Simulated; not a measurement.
# Sc$_{2}$Fe: geometry relaxation (part 1 of 2)

- system: Sc$_{2}$Fe (Fd-3m, 6 atoms in the cell)
- method: DFT r2SCAN, scalar-relativistic, plane waves, PAW, no spin polarisation

The structure was made by swapping elements on the sites of another compound; it need not be a known phase. It belongs to a series of runs on one base structure; here: beta-cristobalite type (Fd-3m, No. 227). Figures and captions count atoms from 1; the log counts them from 0 in places.

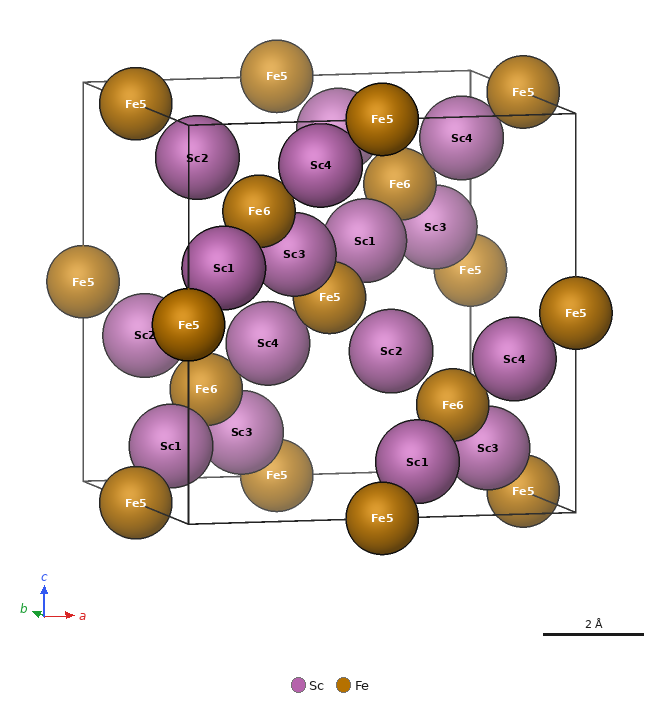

Fig. 1: The input geometry (spheres-only view of the cell 4 times as large as that of the calculation, set on its symmetry axes, seen slightly off an axis; atoms are numbered from 1 in the order of the input).

Input file:
```yaml
crystal:
  lattice:
    - [0.0, 4.0553053114, 4.0553053114]
    - [4.0553053114, 0.0, 4.0553053114]
    - [4.0553053114, 4.0553053114, 0.0]
  atoms:
    - { symbol: Sc, position: [0.625, 0.625, 0.625] }
    - { symbol: Sc, position: [0.125, 0.625, 0.625] }
    - { symbol: Sc, position: [0.625, 0.625, 0.125] }
    - { symbol: Sc, position: [0.625, 0.125, 0.625] }
    - { symbol: Fe, position: [0.5, 0.5, 0.5] }
    - { symbol: Fe, position: [0.75, 0.75, 0.75] }
basis:
  ecutwfc: 500
kpoints:
  mp_grid: { grid: [4, 4, 4] }
hamiltonian:
  xc: r2scan
scf:
  occupations: { method: gaussian, width: 0.1 }
  lower_state_search: "off"
output:
  forces: true
  stress: true
  eigenvalues: true
relax:
  adjacent_minimum: "off"
  f_tol: 0.04
  max_steps: 70
  cell: { stress_tol: 0.4 }
```

Hardware: 1 thread of Arm Neoverse V1, 24 GiB of memory available, shared host.

Launched with:
```bash
dft run input.yaml --threads 1 --pin off --max-ram 2560MiB --backend cpu --events-out ev --progress --plain --runs-dir out
```

What the program printed:
```
Engine: dft, aarch64-unknown-linux-gnu
Pseudopotentials: kind: paw
Pseudopotential: Sc, paw, valence charge 11, recommended cutoff 500 eV (meta_gga), Sc.paw
Pseudopotential: Fe, paw, valence charge 16, recommended cutoff 500 eV (meta_gga), Fe.paw
Functional definition: r2SCAN
  parameter k0 = 0.174
  parameter k1 = 0.065
  parameter a1 = 4.9479
  exchange = r2scan_x(k0 = k0, k1 = k1, a1 = a1)
  correlation = r2scan_c
Crystal: 6 atoms, lattice volume = 133.383 Å³
Basis set: ecut = 500 eV, 3383 PW (Γ), exchange–correlation on 180×180×180 points (64 copies of the dense FFT grid, shifted against one another)
Bands: 46, of which v1, the nominal top of the filled ones, is band 38 counted from 1 (37 counted from 0)
Symmetry: 48 space group operations
Space group: Fd-3m (ITA 227), of the structure as read, at distance tolerance 5.1e-5 Å
k-points: 8 of 64
Non-local potential: Sc, projectors of the file, l = 0: 3, l = 1: 2, l = 2: 3, l = 3: 1
Non-local potential: Fe, projectors of the file, l = 0: 3, l = 1: 2, l = 2: 3, l = 3: 1
PAW form: soft (Blöchl's): semilocal exchange-correlation on the pseudo side does not see the compensation charge
PAW frozen core: Sc, regenerated for the run's functional (the file was generated under x = pbe(κ = 0.804, μ = 0.2195149727645171), c = pbe(β = 0.06672455060314922))
PAW frozen core: Fe, regenerated for the run's functional (the file was generated under x = pbe(κ = 0.804, μ = 0.2195149727645171), c = pbe(β = 0.06672455060314922))
PAW one-centre angular grid: Sc, 590 points (default); XC on 160 Gauss nodes
PAW one-centre angular grid: Fe, 590 points (default); XC on 160 Gauss nodes
Initial density: superposition of atomic densities (neutral atoms: chi_scale 0, normalization atom), corrected by the library's trained network
Initial wavefunctions: pseudopotential atomic-orbital guess
Functional: x = r2scan, c = r2scan; τ floored in thin density (d = 2e-4 eV/Å³)
SCF iter   1: F=-17506.283252 eV  HF=-17508.345029 eV  |F-HF|=2.06e0  |Δ(HF+E_count)|=         —  Δρ=4.23e-2  dr2=3.61e0  dr2_τ=9.32e-1  ethr=1.77e-3  ⟨swp⟩=7.2  Hψ=1563  notcnv=0
preconditioner: auto → LDOS  [insulator: Δε(μ)=0.110 eV  Ē_g=5.372 eV  σ=0.100 eV  W_gap=0.56  n_scr=26 (ndim 8)  ℏωp=17.0 eV  f_vac=0.206  D(μ)=4.39/eV (n_scr^D=26)  ε∞_Penn≈11.0  β→1.0]
SCF iter   2: F=-17507.328035 eV  HF=-17508.670031 eV  |F-HF|=1.34e0  |Δ(HF+E_count)|=   3.25e-1  Δρ=4.16e-2  dr2=1.62e0  dr2_τ=3.54e-2  ethr=1.77e-3  ⟨swp⟩=3.1  Hψ=839  notcnv=0  defer=18
SCF iter   3: F=-17507.959754 eV  HF=-17508.626236 eV  |F-HF|=6.66e-1  |Δ(HF+E_count)|=   4.38e-2  Δρ=2.38e-2  dr2=7.07e-1  dr2_τ=6.39e-3  ethr=1.77e-3  ⟨swp⟩=3.8  Hψ=867  notcnv=0  defer=17
SCF iter   4: F=-17508.490398 eV  HF=-17508.566350 eV  |F-HF|=7.60e-2  |Δ(HF+E_count)|=   5.99e-2  Δρ=7.15e-3  dr2=9.21e-2  dr2_τ=1.94e-3  ethr=9.31e-4  ⟨swp⟩=2.2  Hψ=545  notcnv=0  defer=17
SCF iter   5: F=-17508.553714 eV  HF=-17508.553888 eV  |F-HF|=1.74e-4  |Δ(HF+E_count)|=   1.25e-2  Δρ=1.02e-3  dr2=3.01e-3  dr2_τ=4.39e-5  ethr=1.21e-4  ⟨swp⟩=2.0  Hψ=542  notcnv=0  defer=17
SCF iter   6: F=-17508.554740 eV  HF=-17508.554642 eV  |F-HF|=9.81e-5  |Δ(HF+E_count)|=   7.54e-4  Δρ=3.04e-4  dr2=2.25e-4  dr2_τ=4.06e-6  ethr=3.96e-6  ⟨swp⟩=2.4  Hψ=583  notcnv=0  defer=17
SCF iter   7: F=-17508.554809 eV  HF=-17508.554814 eV  |F-HF|=4.44e-6  |Δ(HF+E_count)|=   1.72e-4  Δρ=1.34e-4  dr2=1.51e-5  dr2_τ=2.85e-7  ethr=2.96e-7  ⟨swp⟩=2.1  Hψ=503  notcnv=0  defer=17
SCF iter   8: F=-17508.554959 eV  HF=-17508.554959 eV  |F-HF|=2.00e-7  |Δ(HF+E_count)|=   1.45e-4  Δρ=3.46e-5  dr2=1.25e-6  dr2_τ=1.47e-8  ethr=1.99e-8  ⟨swp⟩=2.1  Hψ=668  notcnv=0  defer=17
SCF iter   9: F=-17508.554960 eV  HF=-17508.554960 eV  |F-HF|=2.22e-10  |Δ(HF+E_count)|=   7.57e-7  Δρ=4.89e-6  dr2=3.74e-8  dr2_τ=1.14e-9  ethr=1.32e-10  ⟨swp⟩=12.4  Hψ=1998  notcnv=0
SCF 1 converged in 9 iterations: F = -17508.554960 eV  dr2 = 3.74e-8
  greatest PAW one-centre occupation: 1.014 electrons in one spin orbital (limit 2), on the Sc atom at site 2 (counted from 0), in its partial waves of l = 1
relax step   1: F+E_penalty+E_count = -17508.55496013 eV  Δ(F+E_penalty+E_count) = +0.000e0 eV  max|allowed force component| = 2.005e-17 eV/Å  Δτ_max = 0.0000 Å  P = +71.774 GPa  Ω = 133.383 Å³  (9 SCF iters, dr2 threshold 1.00e-7 eV, accepted)
Crystal: 6 atoms, lattice volume = 153.857 Å³
Basis set: ecut = 500 eV, 3839 PW (Γ), exchange–correlation on 180×180×180 points (64 copies of the dense FFT grid, shifted against one another)
Initial density: handed on by an earlier stage of this run
Initial wavefunctions: those handed on with the density
SCF iter   1: F=-17510.354402 eV  HF=-17514.830971 eV  |F-HF|=4.48e0  |Δ(HF+E_count)|=         —  Δρ=5.89e-2  dr2=6.80e0  dr2_τ=2.13e0  ethr=3.10e-3  ⟨swp⟩=8.1  Hψ=1771  notcnv=0
preconditioner: auto → LDOS  [insulator: Δε(μ)=0.109 eV  Ē_g=4.419 eV  σ=0.100 eV  W_gap=0.54  n_scr=26 (ndim 8)  ℏωp=15.8 eV  f_vac=0.202  D(μ)=5.15/eV (n_scr^D=50)  ε∞_Penn≈13.8  β→1.0]
SCF iter   2: F=-17507.991711 eV  HF=-17516.666397 eV  |F-HF|=8.67e0  |Δ(HF+E_count)|=    1.84e0  Δρ=8.70e-2  dr2=9.10e0  dr2_τ=1.37e-1  ethr=3.10e-3  ⟨swp⟩=4.2  Hψ=965  notcnv=0  defer=17
SCF iter   3: F=-17515.396041 eV  HF=-17515.831933 eV  |F-HF|=4.36e-1  |Δ(HF+E_count)|=   8.34e-1  Δρ=2.13e-2  dr2=5.23e-1  dr2_τ=2.15e-2  ethr=3.10e-3  ⟨swp⟩=3.2  Hψ=653  notcnv=0  defer=20
SCF iter   4: F=-17515.818294 eV  HF=-17515.824017 eV  |F-HF|=5.72e-3  |Δ(HF+E_count)|=   7.92e-3  Δρ=2.87e-3  dr2=9.61e-3  dr2_τ=1.95e-4  ethr=6.88e-4  ⟨swp⟩=2.8  Hψ=548  notcnv=0  defer=20
SCF iter   5: F=-17515.823571 eV  HF=-17515.823789 eV  |F-HF|=2.18e-4  |Δ(HF+E_count)|=   2.28e-4  Δρ=5.07e-4  dr2=6.73e-4  dr2_τ=2.58e-5  ethr=1.26e-5  ⟨swp⟩=2.0  Hψ=687  notcnv=0  defer=20
SCF iter   6: F=-17515.823628 eV  HF=-17515.823942 eV  |F-HF|=3.14e-4  |Δ(HF+E_count)|=   1.52e-4  Δρ=5.42e-4  dr2=3.75e-4  dr2_τ=8.81e-6  ethr=8.86e-7  ⟨swp⟩=2.0  Hψ=495  notcnv=0  defer=20
SCF iter   7: F=-17515.824021 eV  HF=-17515.824059 eV  |F-HF|=3.77e-5  |Δ(HF+E_count)|=   1.17e-4  Δρ=1.91e-4  dr2=4.71e-5  dr2_τ=1.03e-6  ethr=4.93e-7  ⟨swp⟩=2.0  Hψ=440  notcnv=0  defer=20
SCF iter   8: F=-17515.824058 eV  HF=-17515.824058 eV  |F-HF|=1.41e-7  |Δ(HF+E_count)|=   1.18e-6  Δρ=9.53e-6  dr2=1.32e-7  dr2_τ=1.87e-8  ethr=7.89e-10  ⟨swp⟩=11.4  Hψ=2362  notcnv=0
SCF 2 converged in 8 iterations: F = -17515.824058 eV  dr2 = 1.32e-7
[... from here on the iterations of each SCF are left out, up to the last one ...]
relax step   2: F+E_penalty+E_count = -17515.82405802 eV  Δ(F+E_penalty+E_count) = -7.269e0 eV  max|allowed force component| = 8.943e-17 eV/Å  Δτ_max = 0.0000 Å  P = +44.513 GPa  Ω = 153.857 Å³  energy of the carried Pulay correction = -8.829e-3 eV  (8 SCF iters, dr2 threshold 6.00e-7 eV, accepted)
Crystal: 6 atoms, lattice volume = 176.325 Å³
Basis set: ecut = 500 eV, 4477 PW (Γ), exchange–correlation on 180×180×180 points (64 copies of the dense FFT grid, shifted against one another)
preconditioner: auto → LDOS  [metal: Δε(μ)=0.006 eV  Ē_g=3.928 eV  σ=0.100 eV  W_gap=0.03  n_scr=50 (ndim 8)  ℏωp=14.8 eV  f_vac=0.258  D(μ)=5.67/eV (n_scr^D=50)  β→1.0]
SCF 3 converged in 9 iterations: F = -17520.654952 eV  dr2 = 1.45e-7
relax step   3: F+E_penalty+E_count = -17520.65495168 eV  Δ(F+E_penalty+E_count) = -4.831e0 eV  max|allowed force component| = 7.209e-17 eV/Å  Δτ_max = 0.0000 Å  P = +26.012 GPa  Ω = 176.325 Å³  energy of the carried Pulay correction = -1.719e-2 eV  (9 SCF iters, dr2 threshold 6.00e-7 eV, accepted)
Crystal: 6 atoms, lattice volume = 200.881 Å³
Basis set: ecut = 500 eV, 5029 PW (Γ), exchange–correlation on 180×180×180 points (64 copies of the dense FFT grid, shifted against one another)
preconditioner: auto → Resta (q_TF=auto, 2.320 Å⁻¹)  ε∞=16.6  [insulator: Δε(μ)=0.254 eV  Ē_g=3.509 eV  σ=0.100 eV  W_gap=0.91  n_scr=50 (ndim 8)  ℏωp=13.9 eV  f_vac=0.303  D(μ)=1.22/eV (n_scr^D=0)  ε∞_Penn≈16.6]
SCF 4 converged in 11 iterations: F = -17523.599017 eV  dr2 = 2.36e-7
relax step   4: F+E_penalty+E_count = -17523.59901665 eV  Δ(F+E_penalty+E_count) = -2.944e0 eV  max|allowed force component| = 2.949e-17 eV/Å  Δτ_max = 0.0000 Å  P = +13.543 GPa  Ω = 200.881 Å³  energy of the carried Pulay correction = -2.506e-2 eV  (11 SCF iters, dr2 threshold 6.00e-7 eV, accepted)
Crystal: 6 atoms, lattice volume = 228.332 Å³
Basis set: ecut = 500 eV, 5817 PW (Γ), exchange–correlation on 180×180×180 points (64 copies of the dense FFT grid, shifted against one another)
preconditioner: auto → Resta (q_TF=auto, 2.271 Å⁻¹)  ε∞=18.5  [insulator: Δε(μ)=0.399 eV  Ē_g=3.112 eV  σ=0.100 eV  W_gap=0.90  n_scr=58 (ndim 8)  ℏωp=13.0 eV  f_vac=0.332  D(μ)=0.97/eV (n_scr^D=0)  ε∞_Penn≈18.5]
SCF 5 converged in 11 iterations: F = -17525.122431 eV  dr2 = 5.71e-7
relax step   5: F+E_penalty+E_count = -17525.12243113 eV  Δ(F+E_penalty+E_count) = -1.523e0 eV  max|allowed force component| = 2.776e-17 eV/Å  Δτ_max = 0.0000 Å  P = +4.974 GPa  Ω = 228.332 Å³  energy of the carried Pulay correction = -3.264e-2 eV  (11 SCF iters, dr2 threshold 6.00e-7 eV, accepted)
Crystal: 6 atoms, lattice volume = 254.132 Å³
Basis set: ecut = 500 eV, 6423 PW (Γ), exchange–correlation on 180×180×180 points (64 copies of the dense FFT grid, shifted against one another)
preconditioner: auto → Resta (q_TF=auto, 2.231 Å⁻¹)  ε∞=19.8  [insulator: Δε(μ)=0.190 eV  Ē_g=2.844 eV  σ=0.100 eV  W_gap=0.70  n_scr=58 (ndim 8)  ℏωp=12.3 eV  f_vac=0.353  D(μ)=0.51/eV (n_scr^D=0)  ε∞_Penn≈19.8]
SCF 6 converged in 12 iterations: F = -17525.444480 eV  dr2 = 7.41e-8
relax step   6: F+E_penalty+E_count = -17525.44448025 eV  Δ(F+E_penalty+E_count) = -3.220e-1 eV  max|allowed force component| = 1.330e-17 eV/Å  Δτ_max = 0.0000 Å  P = -0.653 GPa  Ω = 254.132 Å³  energy of the carried Pulay correction = -3.883e-2 eV  (12 SCF iters, dr2 threshold 6.00e-7 eV, accepted)
Crystal: 6 atoms, lattice volume = 250.661 Å³
Basis set: ecut = 500 eV, 6375 PW (Γ), exchange–correlation on 180×180×180 points (64 copies of the dense FFT grid, shifted against one another)
preconditioner: auto → Resta (q_TF=auto, 2.236 Å⁻¹)  ε∞=16.5  [insulator: Δε(μ)=0.284 eV  Ē_g=3.153 eV  σ=0.100 eV  W_gap=0.92  n_scr=58 (ndim 8)  ℏωp=12.4 eV  f_vac=0.320  D(μ)=0.29/eV (n_scr^D=0)  ε∞_Penn≈16.5]
SCF 7 converged in 9 iterations: F = -17525.452098 eV  dr2 = 5.49e-7
relax step   7: F+E_penalty+E_count = -17525.45209755 eV  Δ(F+E_penalty+E_count) = -7.617e-3 eV  max|allowed force component| = 1.667e-17 eV/Å  Δτ_max = 0.0000 Å  P = +0.026 GPa  Ω = 250.661 Å³  energy of the carried Pulay correction = -3.805e-2 eV  (9 SCF iters, dr2 threshold 6.00e-7 eV, accepted)
Basis set: ecut = 500 eV, 6375 PW (Γ), exchange–correlation on 216×216×216 points (64 copies of the dense FFT grid, shifted against one another)
Initial wavefunctions: pseudopotential atomic-orbital guess (no wavefunctions were taken with the density)
eigensolver tolerance schedule: the retry pair's looser diagonalisation over-reported the residual by 24.24 of it (diagonalisation noise at 0.34 of the residual, at the tolerance the schedule requests for it); recorded, not acted on — ethr = c·dr2/N_el stays at c = 1.0e-1
preconditioner: auto → Resta (q_TF=auto, 2.236 Å⁻¹)  ε∞=16.7  [insulator: Δε(μ)=0.278 eV  Ē_g=3.133 eV  σ=0.100 eV  W_gap=0.91  n_scr=58 (ndim 8)  ℏωp=12.4 eV  f_vac=0.324  D(μ)=0.29/eV (n_scr^D=0)  ε∞_Penn≈16.7]
SCF 8 converged in 12 iterations: F = -17525.712716 eV  dr2 = 3.49e-10
relax step   8: F+E_penalty+E_count = -17525.71271630 eV  Δ(F+E_penalty+E_count) = -2.606e-1 eV  max|allowed force component| = 1.581e-17 eV/Å  Δτ_max = 0.0000 Å  P = +1.627 GPa  Ω = 250.661 Å³  stress off target by 1.63e0 GPa  SCF on the basis re-selected at this cell (its energy is not comparable with the rows above)  (12 SCF iters)
basis re-selected at this cell: Δ(F+E_penalty+E_count) = -2.606e-1 eV, ΔP = +1.601 GPa vs the last step (what re-selecting the basis moved, of the pressure what is left beyond the Pulay correction that the steps carried, after the strain that the cell walked since its last selection, with what the two solves' SCF thresholds leave and, on support functions, any second-order correction that the steps lacked; it is no measure of the basis error at this ecutwfc). The dense FFT grid was sized anew with the basis: this SCF ran on 54×54×54 points, the steps before it on 45×45×45, so part of this shift can come from that change (see relax.cell in the input reference). This SCF's stress stands 1.63e0 GPa from its target on what of the cell is left free (relax.cell.stress_tol is 4.00e-1 GPa) and its largest allowed force component is 1.58e-17 eV/Å (relax.f_tol is 4.00e-2 eV/Å): not within both, so this SCF does not close the relaxation
Crystal: 6 atoms, lattice volume = 258.959 Å³
Basis set: ecut = 500 eV, 6615 PW (Γ), exchange–correlation on 216×216×216 points (64 copies of the dense FFT grid, shifted against one another)
preconditioner: auto → Resta (q_TF=auto, 2.224 Å⁻¹)  ε∞=18.0  [insulator: Δε(μ)=0.203 eV  Ē_g=2.964 eV  σ=0.100 eV  W_gap=0.73  n_scr=58 (ndim 8)  ℏωp=12.2 eV  f_vac=0.339  D(μ)=0.53/eV (n_scr^D=0)  ε∞_Penn≈18.0]
SCF 9 converged in 11 iterations: F = -17525.765743 eV  dr2 = 9.39e-8
relax step   9: F+E_penalty+E_count = -17525.76574254 eV  Δ(F+E_penalty+E_count) = -5.303e-2 eV  max|allowed force component| = 1.638e-17 eV/Å  Δτ_max = 0.0000 Å  P = +0.536 GPa  Ω = 258.959 Å³  energy of the carried Pulay correction = -2.200e-3 eV  (11 SCF iters, dr2 threshold 6.00e-7 eV, accepted)
Crystal: 6 atoms, lattice volume = 263.100 Å³
preconditioner: auto → none  [metal: Δε(μ)=0.183 eV  Ē_g=2.954 eV  σ=0.100 eV  W_gap=0.50  n_scr=58 (ndim 8)  ℏωp=12.1 eV  f_vac=0.339  D(μ)=0.78/eV (n_scr^D=0)]
preconditioner: auto → Resta (q_TF=auto, 2.218 Å⁻¹)  ε∞=16.0  [insulator: Δε(μ)=0.265 eV  Ē_g=3.125 eV  σ=0.100 eV  W_gap=0.69  n_scr=58 (ndim 8)  ℏωp=12.1 eV  f_vac=0.335  D(μ)=0.94/eV (n_scr^D=0)  ε∞_Penn≈16.0]
SCF 10 converged in 10 iterations: F = -17525.772157 eV  dr2 = 8.71e-8
relax step  10: F+E_penalty+E_count = -17525.77215697 eV  Δ(F+E_penalty+E_count) = -6.414e-3 eV  max|allowed force component| = 1.388e-17 eV/Å  Δτ_max = 0.0000 Å  P = +0.054 GPa  Ω = 263.100 Å³  energy of the carried Pulay correction = -3.321e-3 eV  (10 SCF iters, dr2 threshold 6.00e-7 eV, accepted)
iter 1 solved again at ethr=3.60e-5 eV; its pass at ethr=3.10e-3 eV (dr2=2.74e-2 eV) is discarded
SCF iter   1: F=-17525.775657 eV  HF=-17525.773109 eV  |F-HF|=2.55e-3  |Δ(HF+E_count)|=         —  Δρ=1.45e-4  dr2=8.87e-6  dr2_τ=1.51e-5  ethr=3.60e-5  ⟨swp⟩=2.4  Hψ=2110  notcnv=0
eigensolver tolerance schedule: the retry pair's looser diagonalisation over-reported the residual by 3082.31 of it (diagonalisation noise at an unbounded share of the residual, at the tolerance the schedule requests for it); recorded, not acted on — ethr = c·dr2/N_el stays at c = 1.0e-1
preconditioner: auto → Resta (q_TF=auto, 2.218 Å⁻¹)  ε∞=17.4  [insulator: Δε(μ)=0.202 eV  Ē_g=2.988 eV  σ=0.100 eV  W_gap=0.55  n_scr=58 (ndim 8)  ℏωp=12.1 eV  f_vac=0.336  D(μ)=0.82/eV (n_scr^D=0)  ε∞_Penn≈17.4]
SCF iter   2: F=-17525.775709 eV  HF=-17525.775612 eV  |F-HF|=9.69e-5  |Δ(HF+E_count)|=   2.50e-3  Δρ=9.58e-5  dr2=9.13e-6  dr2_τ=3.69e-6  ethr=1.17e-8  ⟨swp⟩=3.5  Hψ=848  notcnv=0
SCF iter   3: F=-17525.775471 eV  HF=-17525.775717 eV  |F-HF|=2.46e-4  |Δ(HF+E_count)|=   1.05e-4  Δρ=3.07e-4  dr2=2.56e-4  dr2_τ=3.50e-6  ethr=1.17e-8  ⟨swp⟩=3.1  Hψ=777  notcnv=0  recentre
SCF iter   4: F=-17525.775705 eV  HF=-17525.775705 eV  |F-HF|=2.28e-7  |Δ(HF+E_count)|=   1.19e-5  Δρ=9.78e-6  dr2=1.21e-7  dr2_τ=1.05e-7  ethr=1.17e-8  ⟨swp⟩=2.6  Hψ=704  notcnv=0
SCF iter   5: F=-17525.775645 eV  HF=-17525.775646 eV  |F-HF|=2.42e-7  |Δ(HF+E_count)|=   5.94e-5  Δρ=9.82e-6  dr2=2.81e-7  dr2_τ=1.14e-8  ethr=1.59e-10  ⟨swp⟩=2.2  Hψ=489  notcnv=0
SCF iter   6: F=-17525.775646 eV  HF=-17525.775646 eV  |F-HF|=6.98e-10  |Δ(HF+E_count)|=   3.52e-8  Δρ=2.39e-6  dr2=1.86e-8  dr2_τ=2.49e-9  ethr=1.59e-10  ⟨swp⟩=2.0  Hψ=482  notcnv=0
SCF iter   7: F=-17525.775646 eV  HF=-17525.775646 eV  |F-HF|=1.30e-9  |Δ(HF+E_count)|=   9.24e-9  Δρ=1.40e-6  dr2=7.34e-9  dr2_τ=4.28e-10  ethr=2.45e-11  ⟨swp⟩=2.0  Hψ=482  notcnv=0
SCF iter   8: F=-17525.775646 eV  HF=-17525.775646 eV  |F-HF|=4.28e-9  |Δ(HF+E_count)|=   2.22e-9  Δρ=1.40e-6  dr2=6.83e-9  dr2_τ=1.37e-10  ethr=5.05e-12  ⟨swp⟩=8.0  Hψ=1213  notcnv=0
SCF iter   9: F=-17525.775646 eV  HF=-17525.775646 eV  |F-HF|=7.28e-12  |Δ(HF+E_count)|=  3.71e-10  Δρ=3.19e-7  dr2=5.35e-10  dr2_τ=3.26e-11  ethr=5.05e-12  ⟨swp⟩=3.0  Hψ=1231  notcnv=0
SCF 11 converged in 9 iterations: F = -17525.775646 eV  dr2 = 5.35e-10
relax step  11: F+E_penalty+E_count = -17525.77564570 eV  Δ(F+E_penalty+E_count) = -3.489e-3 eV  max|allowed force component| = 2.390e-17 eV/Å  Δτ_max = 0.0000 Å  P = +0.058 GPa  Ω = 263.100 Å³  stress off target by 5.80e-2 GPa  SCF on the basis re-selected at this cell (its energy is not comparable with the rows above)  (9 SCF iters)
```

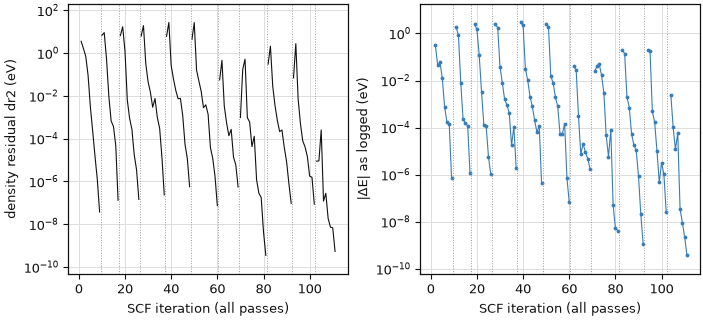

Fig. 2: Convergence of the self-consistent field: density residual dr2 and size of the energy change against the SCF iteration. The dotted lines part the SCF passes of the relaxation: geometry steps, rejected trials and re-solves on a re-selected basis. The 11 passes take 8 to 12 iterations each, 111 in all.

Run time: the r2SCAN cell relaxation behind this (6 atoms in its input) took 3.2 min of wall time on one thread of Arm Neoverse V1. The machine was shared with other jobs. The program was a development build.
